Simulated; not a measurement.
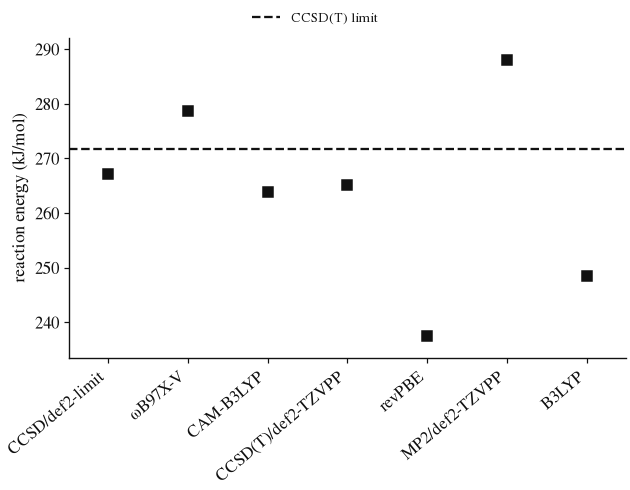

Electronic reaction energy of CH₈BNSi (BN(C)[SiH3]) → CH₆BN (BNC) + SiH₂ ([SiH2]) [singlet] (SMILES in brackets) at several levels (functionals in def2-TZVPP unless a basis is named), isolated molecules at PBE0-D4 triple-zeta geometries, minima by their frequencies, no zero-point or thermal terms. The line is frozen-core CCSD(T) at the basis limit (MP2 extrapolated from triple and quadruple zeta, plus CCSD(T) less MP2 in a smaller set). No dispersion term is added to CAM-B3LYP, revPBE and B3LYP. The distance of CCSD(T)/def2-TZVPP and MP2/def2-TZVPP to the limit includes basis error. The limit lies 6.4 kJ/mol from CCSD(T)/def2-TZVPP, so the line itself is uncertain by a part of that.

Q: What do zero-point energy and temperature add?

A: Zero-point change −8.3 kJ/mol; at 298.15 K and 1 bar the CCSD(T) limit plus thermal terms gives an enthalpy of reaction of 267.9 and a free energy of 222.0 kJ/mol (harmonic PBE0-D4 modes, ideal gas).

Q: Give the values.

A:
```csv
level,kJ/mol,less CCSD(T) limit
CCSD/def2-limit,267.1,−4.5
ωB97X-V,278.7,7.1
CAM-B3LYP,263.8,−7.8
CCSD(T)/def2-TZVPP,265.2,−6.4
revPBE,237.5,−34.1
MP2/def2-TZVPP,288.0,16.4
B3LYP,248.4,−23.2
CCSD(T) limit,271.6,0.0
```
